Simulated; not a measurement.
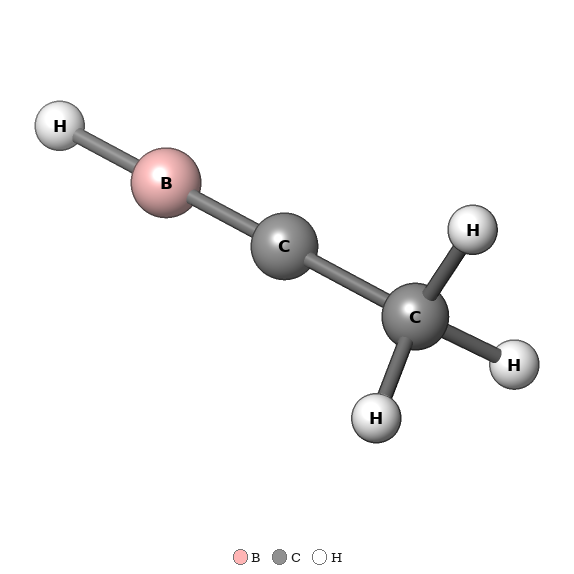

The picture shows a molecular structure as a ball-and-stick model. Every bond is drawn as one stick, whatever its order.

State: charge −1, singlet. The geometry was computed by an optimisation with PBE0-D4/def2-TZVPD. No frequency run is at hand to confirm it as a minimum.

What is the molecular formula?

C2H4B(-), 7 atoms: 2 carbon, 4 hydrogen and 1 boron.

How many atoms are distinct by symmetry?

5: 1 B, 1 C, 1 C, 1 H, 3 H.

How many bonds of each kind are drawn?

3 C–H, 1 C–B, 1 C–C, 1 B–H. Sticks follow a distance rule.

What is the point group of this geometry?

C3v.

Cost: the PBE0-D4/def2-TZVPD run behind this (7 atoms in its input) took 20 s of wall time on 2 threads of Arm Neoverse N1. The host was shared with other jobs. The program was a development build.
